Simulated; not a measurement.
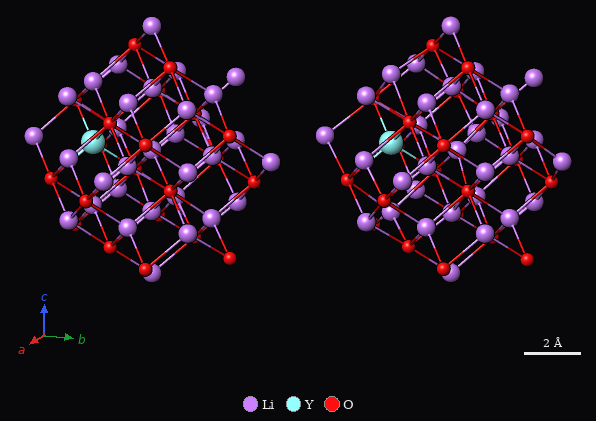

Two geometries of a defect cell of composition Li₆₃YO₃₂ (cell charge +2), drawn at one scale. One is the start of a relaxation, the other its converged end. The picture is a ball-and-stick view of the atoms within 5.0 Å of the atom that moves most (axes of the cell of the calculation (origin shifted)), seen slightly off an axis.

All numbers below come from an electronic-structure code, DFT, PBEsol, PAW, plane waves. Set-up: plane-wave cutoff 420 eV; k-point mesh 1 × 1 × 1; mesh shifted by (0.25, 0.25, 0.25); no spin polarisation; atoms relaxed in a fixed cell; force threshold 0.03 eV/Å; at most 80 steps.

> Which geometry has the lower energy?

The right one is the relaxed one. The atoms of the start lie slightly off their symmetric places, so part of the fall in energy undoes that. Over 4 geometry steps the energy falls by 3.236 eV per cell of the calculation. Largest force component: 2.9 eV/Å at the start, 0.019 eV/Å at the end. The atom that moves furthest is a Li atom (0.29 Å roughly along +b). Largest moves by element: Li 0.29 Å, O 0.11 Å, Y 0.03 Å. The lattice vectors keep their values. Some distances before and after: Li–Li 2.341 → 2.028 Å, Li–Y 2.273 → 2.553 Å, Li–Y 2.306 → 2.553 Å, Li–O 1.925 → 2.169 Å. Bond angles that change, for instance: O–Li–O 107.4° → 122.6°, O–Li–O 109.0° → 122.7°, O–Li–O 109.9° → 122.6°.

Limits of the set-up: the cell is charged, on a uniform background, and energies carry no finite-size correction.

The PBEsol relaxation behind this (96 atoms in its input) took 3.9 s on one NVIDIA GB200 GPU, with 8 threads of Arm Neoverse V2. Launch command: `dft run in.yaml --threads 8 --pin off --max-ram 118750MiB --runs-dir r --events-out ev --progress --plain --backend cuda --devices 0, --max-vram 170GiB`. The host was shared, and the program was a development build.
